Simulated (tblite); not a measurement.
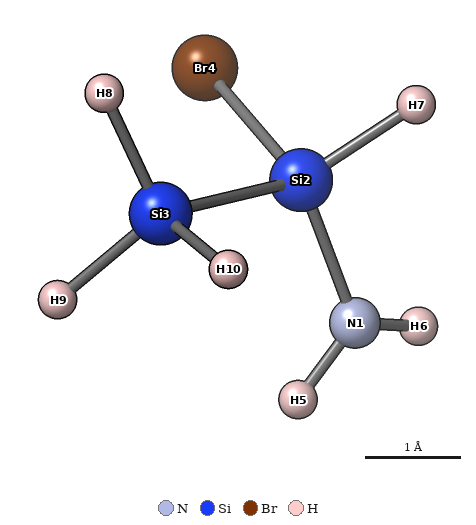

Fig. 1: The input geometry (ball-and-stick view, seen at a tilt; atoms are numbered from 1 in the order of the input). Bond lengths as drawn: Br–Si 2.27 Å, H–N 1.01 Å, H–Si 1.46 to 1.47 Å, N–Si 1.72 Å and Si–Si 2.30 Å.

## Frequency calculation, with input and output: Si₂NH₆Br

System: Si₂NH₆Br, SMILES N[SiH]([SiH3])Br.
Method: GFN2-xTB, R-SCC (tblite 0.8.0).

The geometry was optimised with GFN2-xTB.

### Input (script.py)
```python
import json
import numpy as np
from tblite.interface import Calculator
from tblite.interface import symbols_to_numbers
from ase.data import atomic_masses

symbols = list(map(str, np.loadtxt("input.xyz", skiprows=2, usecols=0, dtype=str, ndmin=1)))
numbers = np.array(symbols_to_numbers(symbols))
positions = np.loadtxt("input.xyz", skiprows=2, usecols=(1, 2, 3), ndmin=2) / 0.52917721

calculator = Calculator("GFN2-xTB", numbers, positions, charge=0, uhf=0)
calculator.set("verbosity", 0)
calculator.set("accuracy", 0.01)
sp = calculator.singlepoint()
h = 0.005  # bohr
n = positions.size
H, D = np.zeros((n, n)), np.zeros((n, 3))
for a in range(n):
    g, d = [], []
    for sign in (1, -1):
        x = positions.ravel().copy()
        x[a] += sign * h
        calculator.update(x.reshape(-1, 3))
        y = calculator.singlepoint()
        g.append(y.get('gradient').ravel())
        d.append(y.get('dipole'))
    H[a], D[a] = (g[0] - g[1]) / (2 * h), (d[0] - d[1]) / (2 * h)
mass = np.repeat(atomic_masses[numbers], 3)
H = (H + H.T) / 2 / np.sqrt(np.outer(mass, mass))
# project out translations and rotations
com = positions - atomic_masses[numbers] @ positions / atomic_masses[numbers].sum()
T = [np.tile(v, len(numbers)) for v in np.eye(3)] + [np.cross(com, v).ravel() for v in np.eye(3)]
U, sv, _ = np.linalg.svd((np.array(T) * np.sqrt(mass)).T)
Q = U[:, (sv > 1e-3 * sv.max()).sum():]
w, V = np.linalg.eigh(Q.T @ H @ Q)
freq = np.sign(w) * np.sqrt(np.abs(w)) * 5140.487
inten = (((Q @ V).T / np.sqrt(mass)) @ D) ** 2
inten = inten.sum(axis=1) * 974.88
print(f"E = {sp.get('energy'):.8f} Eh, max gradient {np.abs(sp.get('gradient')).max():.2e} Eh/bohr")
print("mode   frequency/cm^-1   IR/(km/mol)")
for i, (v, s) in enumerate(zip(freq, inten), 1):
    print(f"{i:4d} {v:14.2f} {s:14.3f}")
zpe = freq[freq > 0].sum() / 2 / 219474.63
print(f"imaginary modes: {(freq < -10).sum()}, zero-point energy {zpe:.6f} Eh = {zpe * 27.211386:.4f} eV")
out = {k: np.asarray(sp.get(k)).tolist() for k in ("energy", "gradient", "charges", "dipole", "orbital-energies", "orbital-occupations")}
out.update(symbols=symbols, positions=(positions * 0.529177210903).tolist(), frequencies=freq.tolist(), intensities=inten.tolist(), zpe=zpe)
json.dump(out, open("results.json", "w"))
```

### File input.xyz
```
10
start geometry
N     -0.490984     1.690220     0.125284
Si    -0.444764     0.062582     0.667596
Si     1.070312    -1.143307    -0.580822
Br    -2.501368    -0.879619     0.503508
H     -0.373765     1.918054    -0.847372
H     -1.090385     2.366532     0.569904
H     -0.324409     0.170765     2.118545
H      1.010868    -2.559680    -0.220721
H      0.806734    -1.027593    -2.017776
H      2.420862    -0.648855    -0.315045
```

Machine: 1 thread of Intel Xeon @ 2.50GHz (Skylake/Cascade Lake), 189 GiB of memory available, shared host.

Command:
```bash
python script.py
```

### The program's output
```
E = -13.57691878 Eh, max gradient 2.24e-05 Eh/bohr
mode   frequency/cm^-1   IR/(km/mol)
   1           5.09          0.116
   2          92.32          4.960
   3         151.56         10.872
   4         163.95          7.254
   5         197.91         21.262
   6         325.85         11.604
   7         448.36         75.432
   8         454.51        198.760
   9         458.73         35.238
  10         487.15         11.351
  11         615.68        301.831
  12         712.33        344.387
  13         778.24        556.550
  14         789.87        116.613
  15         797.31        148.656
  16         814.75         13.218
  17         908.84        131.269
  18        1520.52         60.655
  19        2239.78        118.225
  20        2263.32        161.319
  21        2269.76        449.459
  22        2271.07        365.050
  23        3475.37          5.470
  24        3514.76          1.836
imaginary modes: 0, zero-point energy 0.058679 Eh = 1.5967 eV
```

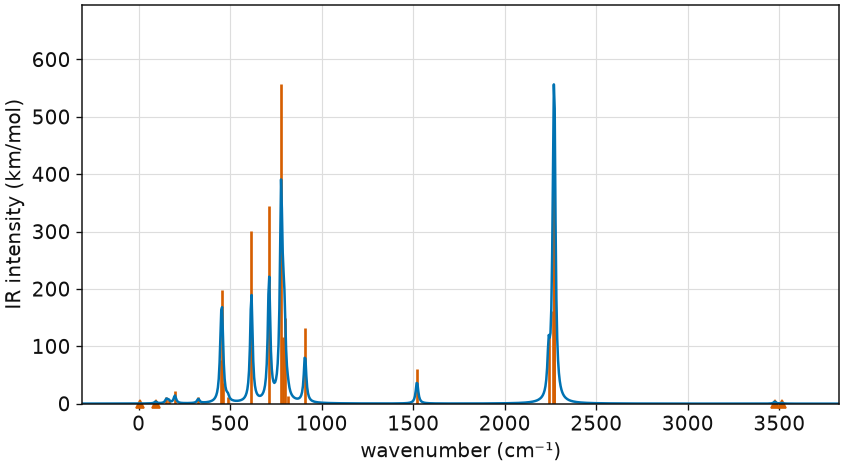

Fig. 2: Harmonic infrared spectrum, unscaled: sticks (degenerate modes added up, dark ones marked on the axis) with a Lorentzian envelope of 16 cm⁻¹ full width, scaled to the tallest stick. 24 modes from 5 to 3515 cm⁻¹, none imaginary. The strongest line is at 778 cm⁻¹ (557 km/mol).

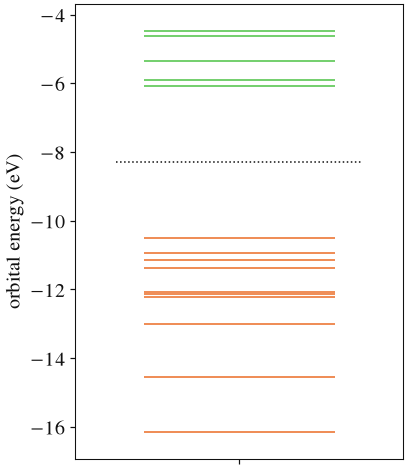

Fig. 3: Orbital energies near the frontier; the dotted line parts filled from empty levels, and levels within 0.02 eV of each other stand side by side. Highest filled −10.50 eV, lowest empty −6.08 eV, 4.42 eV apart.

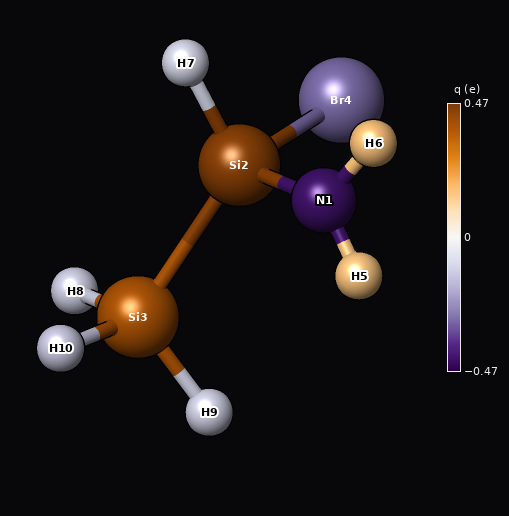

Fig. 4: Mulliken charges, as the colour of each atom (ball-and-stick view, seen at a tilt; atoms are numbered from 1 in the order of the input). By element: N −0.42, Si +0.39 to +0.45, Br −0.29 and H −0.13 to +0.16 e.

### Key numbers

```csv
quantity,value
outcome,converged
total energy,−13.576919 hartree
basis functions,37
largest force,0.001 eV/Å
HOMO,−10.50 eV
LUMO,−6.08 eV
zero-point energy,0.058679 hartree
dipole moment,5.55 D
"wavenumbers, lowest and highest",5 and 3515 cm⁻¹
wall time,1.3 s
peak memory,0.068 GiB
```
